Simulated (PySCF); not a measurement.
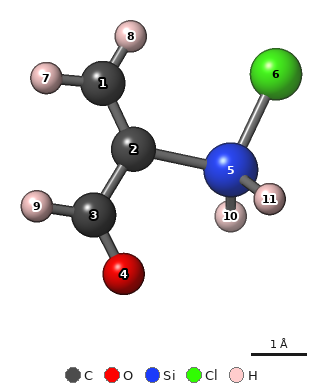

C3H5ClOSi, before the relaxation. The picture is a ball-and-stick view, seen at a tilt.

The start comes from GFN2-xTB. Its atoms were then displaced at random by about 0.01 Å.

All numbers below come from PBE0-D3(BJ)/def2-SVP geometry optimisation, gas phase (PySCF).

```xyz
11

C    -0.7262   -0.8070    1.1813
C    -0.3360   -0.0539    0.1420
C    -1.2961    0.7292   -0.6575
O    -0.9025    1.3982   -1.6001
Si    1.4458    0.1167   -0.5030
Cl    2.6020   -1.0111    0.7080
H    -1.7781   -0.8254    1.4646
H    -0.0450   -1.3584    1.7648
H    -2.3367    0.6857   -0.3117
H     1.8813    1.5073   -0.3644
H     1.5296   -0.4072   -1.8397
```

Where does the relaxation end?

Answer. The largest move after the best rigid fit is that of O4, 0.091 Å. Largest moves by element: O 0.091 Å, Cl 0.085 Å, H 0.067 Å, C 0.033 Å, Si 0.017 Å. Some distances before and after: Si5–Cl6 2.019 → 2.078 Å, Si5–H11 1.438 → 1.485 Å, C1–H8 1.053 → 1.095 Å, C3–H9 1.097 → 1.120 Å. Bond angles that change, for instance: O4–C3–H9 124.8° → 121.2°, H10–Si5–H11 114.6° → 111.3°, C2–C3–O4 120.0° → 122.4°. Over 9 geometry steps the energy falls by 3.28 kcal/mol.

History of the run:

| step | E − E(0), kcal/mol |
| --- | --- |
| 0 | 0.00 |
| 1 | -2.68 |
| 2 | -2.62 |
| 3 | -3.02 |
| 4 | -3.22 |
| 5 | -3.27 |
| 6 | -3.28 |
| 7 | -3.28 |
| 8 | -3.28 |
| 9 | -3.28 |

Final geometry:

```xyz
11

C    -0.7253   -0.7738    1.1773
C    -0.3282   -0.0411    0.1263
C    -1.3104    0.7314   -0.6550
O    -0.9922    1.4142   -1.6000
Si    1.4449    0.1173   -0.4857
Cl    2.6067   -1.0861    0.7474
H    -1.7819   -0.8127    1.4709
H    -0.0158   -1.3549    1.7747
H    -2.3795    0.6517   -0.3297
H     1.9404    1.5125   -0.3645
H     1.5795   -0.3844   -1.8774
```

After the run, drawn alike:

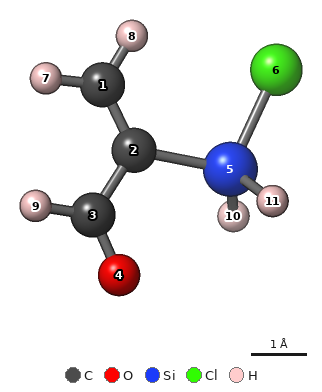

Run time: the PBE0-D3(BJ)/def2-SVP geometry optimisation behind this (11 atoms in its input) took 50 s of wall time on one thread of Arm Neoverse V1, with a peak memory of 0.51 GiB. The host was shared, so the time is rough.
